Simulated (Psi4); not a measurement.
# Geometry relaxation, with input and output: CF3 (charge −1) (part 1 of 2)

- system: CF3, charge −1, SMILES F[C-](F)F
- method: B3LYP/cc-pVTZ, RKS (Psi4 1.11)

The atoms were displaced at random from an optimised geometry.

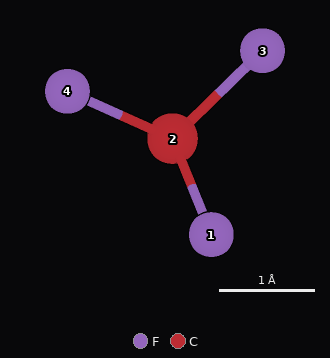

*The input geometry (ball-and-stick view, seen at a tilt; atoms are numbered from 1 in the order of the input).*

The input (cf3_ase.py):
```python
import numpy as np
from ase.calculators.psi4 import Psi4
from ase.io import read
from ase.optimize import FIRE

mol = read('cf3.xyz')
calc = Psi4(atoms=mol, method='b3lyp', basis='cc-pVTZ', memory='1600MB', num_threads=1, charge=-1, multiplicity=1, label='calc')
mol.calc = calc

opt = FIRE(mol)
done = opt.run(fmax=0.05, steps=60)
print('converged:', done)
for s, p in zip(mol.symbols, mol.positions):
    print(f'{s:2s} {p[0]:12.6f} {p[1]:12.6f} {p[2]:12.6f}')
```

File cf3.xyz:
```
4
CF3
F     -1.143797     0.113514     0.241960
C     -0.038147    -0.066063    -0.435560
F      0.614632    -1.016449     0.231826
F      0.693264     1.129026    -0.162897
```

Run on 1 thread of AMD EPYC (Zen 3), 192 GiB of memory available, shared host.

Command:
```bash
python cf3_ase.py
```

The program's output:
```
gradient() will perform analytic gradient computation.

   => Loading Basis Set <=

    Name: CC-PVTZ
    Role: ORBITAL
    Keyword: BASIS

         ---------------------------------------------------------
                                   SCF
                              RKS Reference
                        1 Threads,   1525 MiB Core
         ---------------------------------------------------------

  ==> Geometry <==

    Molecular point group: c1
    Full point group: C1

    Geometry (in Angstrom), charge = -1, multiplicity = 1:

       Center              X                  Y                   Z               Mass
    ------------   -----------------  -----------------  -----------------  -----------------
         F           -1.242710159925     0.078909365831     0.264661735379    18.998403162730
         C           -0.068953494912    -0.103636040821    -0.551184663363    12.000000000000
         F            0.617432012449    -1.088211464852     0.248821948318    18.998403162730
         F            0.668831383600     1.074761942103    -0.165337794609    18.998403162730

  Running in c1 symmetry.

  Rotational constants: A =      0.33449  B =      0.33223  C =      0.18351 [cm^-1]
  Rotational constants: A =  10027.61959  B =   9960.13407  C =   5501.48536 [MHz]
  Nuclear repulsion =  117.924450504634194

  Charge       = -1
  Multiplicity = 1
  Electrons    = 34
  Nalpha       = 17
  Nbeta        = 17

  ==> Algorithm <==

  SCF Algorithm Type is DF.
  DIIS enabled.
  MOM disabled.
  Fractional occupation disabled.
  Guess Type is SAD.
  Energy threshold   = 1.00e-08
  Density threshold  = 1.00e-08
  Integral threshold = 1.00e-12

  ==> Primary Basis <==

  Basis Set: CC-PVTZ
    Blend: CC-PVTZ
    Number of shells: 40
    Number of basis functions: 120
    Number of Cartesian functions: 140
    Spherical Harmonics?: true
    Max angular momentum: 3

  ==> DFT Potential <==

   => LibXC <=

    Version 7.1.2

   => Composite Functional: B3LYP <=

    B3LYP Hyb-GGA Exchange-Correlation Functional

    Deriv               =              1
    GGA                 =           TRUE
    Meta                =          FALSE

    Exchange Hybrid     =           TRUE
    MP2 Hybrid          =          FALSE

   => Exchange Functionals <=

    0.0800   Slater exchange
    0.7200         Becke 88

   => Exact (HF) Exchange <=

    0.2000               HF

   => Correlation Functionals <=

    0.1900   Vosko, Wilk & Nusair (VWN5_RPA)
    0.8100   Lee, Yang & Parr

   => LibXC Density Thresholds  <==

    XC_HYB_GGA_XC_B3LYP:  1.00E-15

   => Molecular Quadrature <=

    Radial Scheme          =       TREUTLER
    Pruning Scheme         =           NONE
    Nuclear Scheme         =       TREUTLER

    Blocking Scheme        =         OCTREE
    BS radius alpha        =              1
    Pruning alpha          =              1
    Radial Points          =             75
    Spherical Points       =            302
    Total Points           =          87628
    Total Blocks           =            710
    Max Points             =            254
    Max Functions          =            120
    Weights Tolerance      =       1.00E-15

   => Loading Basis Set <=

    Name: (CC-PVTZ AUX)
    Role: JKFIT
    Keyword: DF_BASIS_SCF

  ==> Integral Setup <==

  DFHelper Memory: AOs need 0.038 GiB; user supplied 0.869 GiB.
  SCF_SUBTYPE=INCORE selected. In-core MEM_DF algorithm will be used.
  Using in-core AOs.

  ==> MemDFJK: Density-Fitted J/K Matrices <==

    J tasked:                   Yes
    K tasked:                   Yes
    wK tasked:                   No
    Memory [MiB]:               890
    Algorithm:                 Core
    Schwarz Cutoff:           1E-12
    Mask sparsity (%):       0.0000
    Fitting Condition:        1E-10

   => Auxiliary Basis Set <=

  Basis Set: (CC-PVTZ AUX)
    Blend: CC-PVTZ-JKFIT
    Number of shells: 100
    Number of basis functions: 316
    Number of Cartesian functions: 384
    Spherical Harmonics?: true
    Max angular momentum: 4

  Cached 100.0% of DFT collocation blocks in 0.248 [GiB].

  Minimum eigenvalue in the overlap matrix is 7.8010287190E-03.
  Reciprocal condition number of the overlap matrix is 1.8100099961E-03.
    Using symmetric orthogonalization.

  ==> Pre-Iterations <==

  SCF Guess: Superposition of Atomic Densities via on-the-fly atomic UHF (no occupation information).

   -------------------------
    Irrep   Nso     Nmo
   -------------------------
     A        120     120
   -------------------------
    Total     120     120
   -------------------------

  ==> Iterations <==

                           Total Energy        Delta E     RMS |[F,P]|

   @DF-RKS iter SAD:  -337.04320313601249   -3.37043e+02   0.00000e+00
   @DF-RKS iter   1:  -337.63071131472771   -5.87508e-01   5.05507e-03 DIIS/ADIIS
   @DF-RKS iter   2:  -337.57786390431056    5.28474e-02   6.65366e-03 DIIS/ADIIS
   @DF-RKS iter   3:  -337.73973025402472   -1.61866e-01   7.59115e-04 DIIS/ADIIS
   @DF-RKS iter   4:  -337.74333970363483   -3.60945e-03   1.40654e-04 DIIS/ADIIS
   @DF-RKS iter   5:  -337.74342858680427   -8.88832e-05   2.00314e-05 DIIS
   @DF-RKS iter   6:  -337.74343020945611   -1.62265e-06   2.51523e-06 DIIS
   @DF-RKS iter   7:  -337.74343021631137   -6.85526e-09   2.18773e-06 DIIS
   @DF-RKS iter   8:  -337.74343023526779   -1.89564e-08   2.99231e-07 DIIS
   @DF-RKS iter   9:  -337.74343023562670   -3.58909e-10   3.32224e-08 DIIS
   @DF-RKS iter  10:  -337.74343023563279   -6.08225e-12   3.45583e-09 DIIS
  Energy and wave function converged.

  ==> Post-Iterations <==

   Electrons on quadrature grid:
      Ntotal   =   34.0000046612 ; deviation = 4.661e-06

    Orbital Energies [Eh]
    ---------------------

    Doubly Occupied:

       1A    -24.422285     2A    -24.422078     3A    -24.422014
       4A    -10.077277     5A     -0.988922     6A     -0.916684
       7A     -0.916674     8A     -0.404279     9A     -0.276380
      10A     -0.276209    11A     -0.234895    12A     -0.186085
      13A     -0.185746    14A     -0.144759    15A     -0.144546
      16A     -0.132264    17A      0.017747

    Virtual:

      18A      0.348380    19A      0.348837    20A      0.416955
      21A      0.533499    22A      0.540106    23A      0.540246
      24A      0.555781    25A      0.851491    26A      0.851933
      27A      0.937432    28A      0.939550    29A      0.939600
      30A      1.053606    31A      1.090354    32A      1.090536
      33A      1.119409    34A      1.125538    35A      1.154267
      36A      1.154952    37A      1.376007    38A      1.376250
      39A      1.708100    40A      1.709042    41A      1.950983
      42A      2.088172    43A      2.116869    44A      2.151138
      45A      2.152799    46A      2.227812    47A      2.229867
      48A      2.241495    49A      2.241872    50A      2.242109
      51A      2.374305    52A      2.457627    53A      2.459472
      54A      2.573111    55A      2.573452    56A      2.734117
      57A      2.924255    58A      3.108565    59A      3.110676
      60A      3.140370    61A      3.267162    62A      3.267238
      63A      3.295310    64A      3.587002    65A      3.589774
      66A      3.607185    67A      3.607216    68A      3.725664
      69A      3.726008    70A      3.750316    71A      3.750761
      72A      4.731177    73A      4.898010    74A      4.915711
      75A      4.951022    76A      4.954642    77A      4.958227
      78A      4.959184    79A      5.921294    80A      5.922879
      81A      6.736343    82A      7.089692    83A      7.102546
      84A      7.102754    85A      7.116640    86A      7.117299
      87A      7.117526    88A      7.118257    89A      7.119375
      90A      7.119521    91A      7.150885    92A      7.151072
      93A      7.242654    94A      7.271637    95A      7.272969
      96A      7.298969    97A      7.449817    98A      7.451678
      99A      7.458639   100A      7.605372   101A      7.606949
     102A      7.844096   103A      8.517358   104A      8.517947
     105A      8.562522   106A      8.563885   107A      8.564807
     108A      8.569038   109A      8.832297   110A      8.853298
     111A      8.854059   112A      9.037823   113A      9.072453
     114A      9.073943   115A      9.228367   116A      9.228647
     117A      9.774739   118A     10.899323   119A     10.906662
     120A     11.284693

    Final Occupation by Irrep:
              A
    DOCC [    17 ]
    NA   [    17 ]
    NB   [    17 ]

  @DF-RKS Final Energy:  -337.74343023563279

   => Energetics <=

    Nuclear Repulsion Energy =            117.9244505046341942
    One-Electron Energy =                -713.6051542976090332
    Two-Electron Energy =                 287.8570596408085294
    DFT Exchange-Correlation Energy =     -29.9197860834665299
    Empirical Dispersion Energy =           0.0000000000000000
    VV10 Nonlocal Energy =                  0.0000000000000000
    Total Energy =                       -337.7434302356327862

Computation Completed

Properties will be evaluated at   0.000000,   0.000000,   0.000000 [a0]

Properties computed using the SCF density matrix

 Multipole Moments:

 ------------------------------------------------------------------------------------
     Multipole            Electronic (a.u.)      Nuclear  (a.u.)        Total (a.u.)
 ------------------------------------------------------------------------------------

 L = 1.  Multiply by 2.5417464519 to convert [e a0] to [Debye]
 Dipole X            :          0.1026455           -0.0410861            0.0615594
 Dipole Y            :          0.1569390           -0.0617518            0.0951872
 Dipole Z            :          0.8369829           -0.3284249            0.5085580
 Magnitude           :                                                    0.5210388

 ------------------------------------------------------------------------------------

	total time  =          5 seconds =       0.08 minutes

         ------------------------------------------------------------
                                   SCF GRAD
         ------------------------------------------------------------

  ==> Geometry <==

    Molecular point group: c1
    Full point group: C1

    Geometry (in Angstrom), charge = -1, multiplicity = 1:

       Center              X                  Y                   Z               Mass
    ------------   -----------------  -----------------  -----------------  -----------------
         F           -1.242710159925     0.078909365831     0.264661735379    18.998403162730
         C           -0.068953494912    -0.103636040821    -0.551184663363    12.000000000000
         F            0.617432012449    -1.088211464852     0.248821948318    18.998403162730
         F            0.668831383600     1.074761942103    -0.165337794609    18.998403162730

  Nuclear repulsion =  117.924450504634194

  ==> Basis Set <==

  Basis Set: CC-PVTZ
    Blend: CC-PVTZ
    Number of shells: 40
    Number of basis functions: 120
    Number of Cartesian functions: 140
    Spherical Harmonics?: true
    Max angular momentum: 3

  ==> DFJKGrad: Density-Fitted SCF Gradients <==

    Gradient:                    1
    J tasked:                  Yes
    K tasked:                  Yes
    wK tasked:                  No
    Integrals threads:           1
    Memory [MiB]:             1144
    Schwarz Cutoff:          1E-12
    Fitting Condition:       1E-10

   => Auxiliary Basis Set <=

  Basis Set: (CC-PVTZ AUX)
    Blend: CC-PVTZ-JKFIT
    Number of shells: 100
    Number of basis functions: 316
    Number of Cartesian functions: 384
    Spherical Harmonics?: true
    Max angular momentum: 4

  ==> DFT Potential <==

   => LibXC <=

    Version 7.1.2

   => Composite Functional: B3LYP <=

    B3LYP Hyb-GGA Exchange-Correlation Functional

    Deriv               =              1
    GGA                 =           TRUE
    Meta                =          FALSE

    Exchange Hybrid     =           TRUE
    MP2 Hybrid          =          FALSE

   => Exchange Functionals <=

    0.0800   Slater exchange
    0.7200         Becke 88

   => Exact (HF) Exchange <=

    0.2000               HF

   => Correlation Functionals <=

    0.1900   Vosko, Wilk & Nusair (VWN5_RPA)
    0.8100   Lee, Yang & Parr

   => LibXC Density Thresholds  <==

    XC_HYB_GGA_XC_B3LYP:  1.00E-15

   => Molecular Quadrature <=

    Radial Scheme          =       TREUTLER
    Pruning Scheme         =           NONE
    Nuclear Scheme         =       TREUTLER

    Blocking Scheme        =         OCTREE
    BS radius alpha        =              1
    Pruning alpha          =              1
    Radial Points          =             75
    Spherical Points       =            302
    Total Points           =          87628
    Total Blocks           =            710
    Max Points             =            254
    Max Functions          =            120
    Weights Tolerance      =       1.00E-15

  -Total Gradient:
     Atom            X                  Y                   Z
    ------   -----------------  -----------------  -----------------
       1        0.000144100294    -0.000139880805     0.000356406449
       2        0.000128370687    -0.000065490299    -0.000745873631
       3       -0.000284389970    -0.000684171015     0.000393826552
       4       -0.000018934774     0.000858184626     0.000002612813

	total time  =          2 seconds =       0.03 minutes
```

Standard output:
```
Step     Time          Energy          fmax
FIRE:    0 00:51:40    -9189.959871        6.131481
FIRE:    1 00:51:48    -9190.399674        1.924474
FIRE:    2 00:51:55    -9190.381883        2.134521
FIRE:    3 00:52:02    -9190.399083        1.902373
FIRE:    4 00:52:09    -9190.426406        1.453103
FIRE:    5 00:52:18    -9190.452181        0.823862
FIRE:    6 00:52:25    -9190.464737        0.175899
FIRE:    7 00:52:32    -9190.459141        0.718591
FIRE:    8 00:52:39    -9190.459608        0.695680
FIRE:    9 00:52:46    -9190.460483        0.650674
FIRE:   10 00:52:52    -9190.461655        0.585167
FIRE:   11 00:52:59    -9190.462977        0.501467
FIRE:   12 00:53:06    -9190.464286        0.402514
FIRE:   13 00:53:13    -9190.465420        0.291803
FIRE:   14 00:53:20    -9190.466247        0.173499
FIRE:   15 00:53:27    -9190.466697        0.057884
FIRE:   16 00:53:35    -9190.466625        0.107038
FIRE:   17 00:53:42    -9190.466630        0.105790
FIRE:   18 00:53:49    -9190.466641        0.103310
FIRE:   19 00:53:57    -9190.466657        0.099626
FIRE:   20 00:54:06    -9190.466677        0.094784
FIRE:   21 00:54:17    -9190.466701        0.088844
FIRE:   22 00:54:25    -9190.466728        0.081884
FIRE:   23 00:54:31    -9190.466756        0.073996
FIRE:   24 00:54:38    -9190.466788        0.064328
FIRE:   25 00:54:45    -9190.466822        0.052703
FIRE:   26 00:54:52    -9190.466857        0.044141
converged: True
F     -1.204821     0.128550     0.284216
C     -0.031064    -0.053995    -0.531630
F      0.655321    -1.038571     0.268376
F      0.706720     1.124403    -0.145784
```

The Psi4 run behind this (4 atoms in its input) took 3.4 min of wall time on one thread of AMD EPYC 7R43 (Zen 3). The machine was shared with other jobs, which can slow a run.
